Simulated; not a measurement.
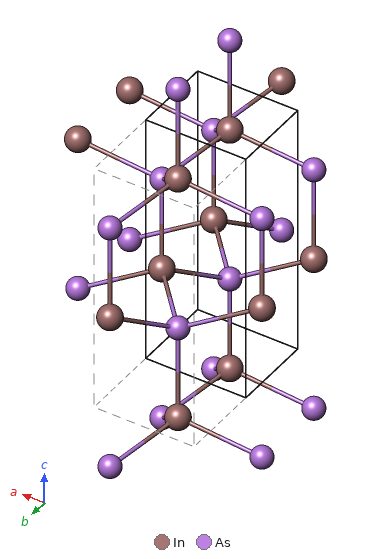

This ball-and-stick model is shown from a general direction. Shown are 1×2×1 repeats of the conventional unit cell, one of them outlined in solid lines. Atoms of adjacent cells appear where they bond to atoms in the box.

InAs, space group P6_3mc (No. 186), a = 4.31 Å, b = 4.31 Å, c = 7.07 Å, α = 90.00°, β = 90.00°, γ = 120.00°.

Computed with DFT, HSE06, plane waves, PAW. Settings: a basis cut at 420 eV, k-grid 6×6×2, Fermi-Dirac smearing of 0.02 eV, no spin polarisation.

> Metal or not?

A semiconductor at this level, with a gap of 0.41 eV, direct.

The initial geometry was a structure type filled with these elements by a generator (whether the compound takes this form wasn't checked). It is drawn as it came out of a relaxation with DFT, HSE06, plane waves, PAW.

Run time: the HSE06 relaxation behind this (4 atoms in its input) took 3.3 min (wall time) on 2 threads of Arm Neoverse V1, with a peak memory of 1.9 GiB. The host was shared with other jobs. The program was a development build.
